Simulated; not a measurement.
Input of the run:

```
crystal:
  lattice:
    - [0.0, 3.7204078672, 3.7204078672]
    - [3.7204078672, 0.0, 3.7204078672]
    - [3.7204078672, 3.7204078672, 0.0]
  atoms:
    - { symbol: Al, position: [0.25, 0.25, 0.25] }
    - { symbol: Al, position: [0.0, 0.0, 0.0] }
    - { symbol: Pt, position: [0.625, 0.625, 0.625] }
    - { symbol: Pt, position: [0.625, 0.625, 0.125] }
    - { symbol: Pt, position: [0.625, 0.125, 0.625] }
    - { symbol: Pt, position: [0.125, 0.625, 0.625] }
basis:
  ecutwfc: 420
kpoints:
  mp_grid: { grid: [10, 10, 10] }
  band_path:
    path:
      - [[0.0, 0.0, 0.0], [0.5, 0.0, 0.5], [0.625, 0.25, 0.625]]
      - [[0.375, 0.375, 0.75], [0.0, 0.0, 0.0], [0.5, 0.5, 0.5], [0.5, 0.25, 0.75], [0.5, 0.0, 0.5]]
    npoints: 14
hamiltonian:
  xc: pbe
scf:
  occupations: { method: gaussian, width: 0.1 }
  n_extra_bands: 15
output:
  forces: true
  stress: true
  eigenvalues: true
  populations: true
  dos: { projected: true, de: 0.02, nscf_kmesh: { grid: [12, 12, 12] } }
  bader: true
  write_density: true
  write_potential: true
  elf: true
  volumetric_format: npy
```

Command:
```bash
dft run input.yaml --threads 1 --pin off --max-ram 2560MiB --backend cpu --events-out ev --progress --plain --runs-dir out
```

What will the band structure look like? The path is Γ–X–U|K–Γ–L–W–X.

A metal: 3 bands cross the Fermi level along this path. Bands cross the Fermi level on Γ–X, K–Γ, Γ–L and L–W, and not on X–U and W–X. At Γ the nearest levels lie 0.28 eV below and 1.32 eV above the Fermi level.

The structure is an invented one, so it need not be a known or stable phase. Spin-orbit coupling is left out, which matters for Pt.

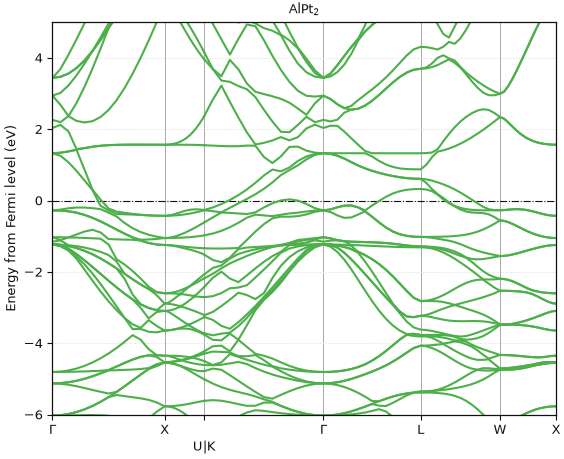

Band structure. Energies are counted from the Fermi level.

Cost: the PBE single point behind this (6 atoms in its input) took 55 s on one thread of Arm Neoverse V2, with a peak memory of 0.54 GiB. The host was shared, and the program was a development build.
